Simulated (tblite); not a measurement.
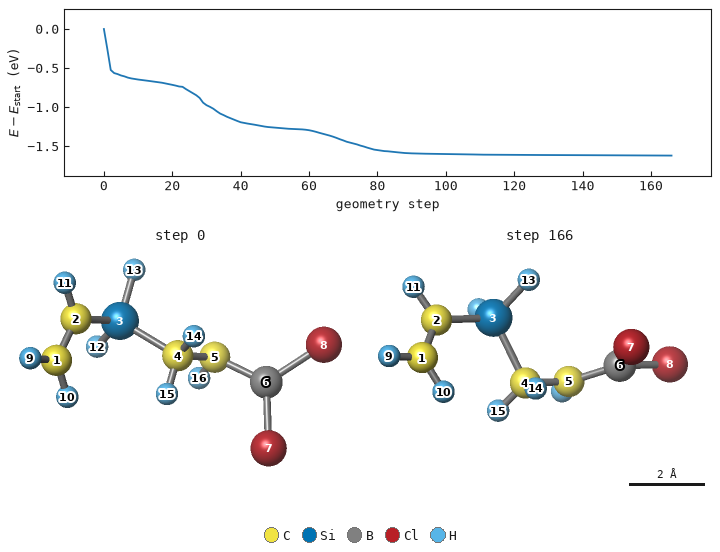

First and last geometry of a relaxation of C4H8BCl2Si (multiplicity 2), with the history of the run. A ball-and-stick model, seen from a free direction.

Level of theory: GFN2-xTB geometry optimisation, gas phase (tblite). 

Q: Read the history and describe the run.

A: It converged. The largest move after the best rigid fit is that of Cl7, 2.96 Å. By element the largest moves are Cl 2.96 Å, H 1.49 Å, C 0.84 Å, B 0.48 Å, Si 0.41 Å. Some distances before and after: C5–B6 1.601 → 1.494 Å, B6–Cl7 1.841 → 1.750 Å, C4–C5 1.532 → 1.453 Å, Si3–C4 1.886 → 1.947 Å. Among the angles between lasting bonds that change: C4–C5–B6 110.9° → 124.6°, B6–C5–H16 109.3° → 119.9°, C1–C2–Si3 121.5° → 126.7°. Among other motions, groups turn about C2–Si3 by about 65°. Over 166 geometry steps the energy falls by 1.618 eV.

Run time: the GFN2-xTB geometry optimisation behind this (16 atoms in its input) took 1.7 s on one thread of Arm Neoverse V1, with a peak memory of 0.18 GiB. The host was shared with other jobs.
